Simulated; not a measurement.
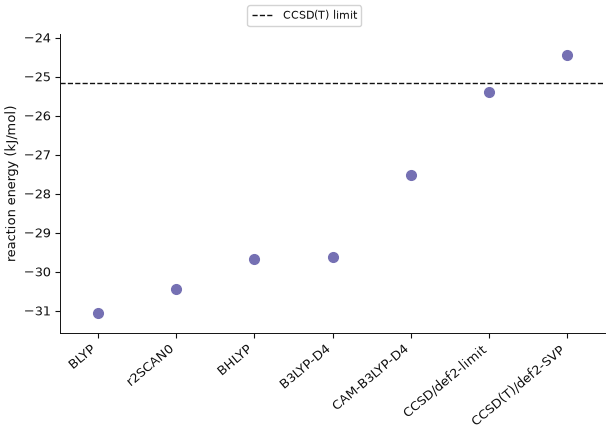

Electronic reaction energy of AlSiH₄F (F[SiH2][AlH2]) + CH₆BClGe (C[B](Cl)[GeH3]) → AlGeSiH₆F (F[SiH]([AlH2])[GeH3]) + CH₄BCl (CBCl) (SMILES in brackets) at several levels (functionals in def2-TZVPP unless a basis is named), isolated molecules at PBE0-D4 triple-zeta geometries, minima by their frequencies, no zero-point or thermal terms. The line is frozen-core CCSD(T) at the basis limit (MP2 extrapolated from triple and quadruple zeta, plus CCSD(T) less MP2 in a smaller set). No dispersion term is added to BLYP, r2SCAN0 and BHLYP. The distance of CCSD(T)/def2-SVP to the limit includes basis error.

What do zero-point energy and temperature add?

Zero-point change 2.6 kJ/mol; at 298.15 K and 1 bar the CCSD(T) limit plus thermal terms gives an enthalpy of reaction of −22.2 and a free energy of −19.7 kJ/mol (harmonic PBE0-D4 modes, ideal gas).

Give the values.

```
           level  kJ/mol  less CCSD(T) limit
            BLYP   −31.0                −5.9
         r2SCAN0   −30.4                −5.3
           BHLYP   −29.7                −4.5
        B3LYP-D4   −29.6                −4.5
    CAM-B3LYP-D4   −27.5                −2.4
 CCSD/def2-limit   −25.4                −0.2
CCSD(T)/def2-SVP   −24.4                 0.7
   CCSD(T) limit   −25.2                 0.0
```

Note: no scalar relativity up to krypton; outer-core shells are correlated without core-valence functions, which makes the correlated values less sure.
